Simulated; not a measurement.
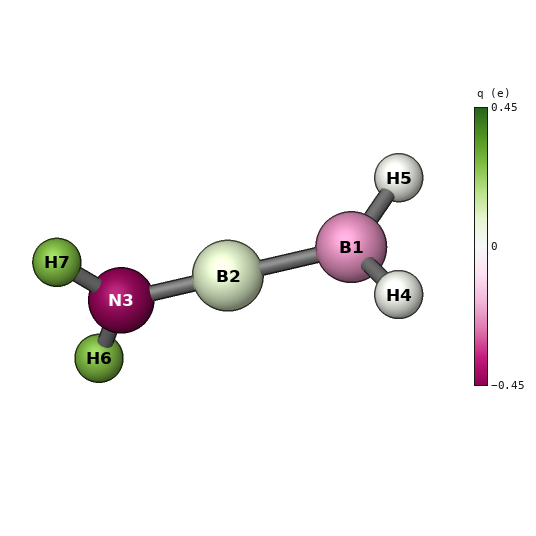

Atoms are coloured by their Mulliken charges. Charge 0, doublet. The computed structure is the end point of a PBE0-D4/def2-TZVP optimisation. No frequency run is at hand to confirm it as a minimum. Level of theory: UKS PBE0-D4/def2-TZVP.

### Which atom carries the highest charge (most positive or least negative)?

H6, H7 (0.27 e).

### And the lowest?

N3 (−0.43 e).

List the Mulliken charges.

```json
{"atom": "B1", "value (e)": "−0.23"}
{"atom": "B2", "value (e)": "0.09"}
{"atom": "N3", "value (e)": "−0.43"}
{"atom": "H4", "value (e)": "0.02"}
{"atom": "H5", "value (e)": "0.02"}
{"atom": "H6", "value (e)": "0.27"}
{"atom": "H7", "value (e)": "0.27"}
```

Mulliken values depend strongly on the basis set and can even reverse the polarity of a bond.

Time and hardware: the PBE0-D4/def2-TZVP relaxation behind this (7 atoms in its input) took 14 s on 2 threads of Arm Neoverse V1. The host was shared, and the program was a development build.
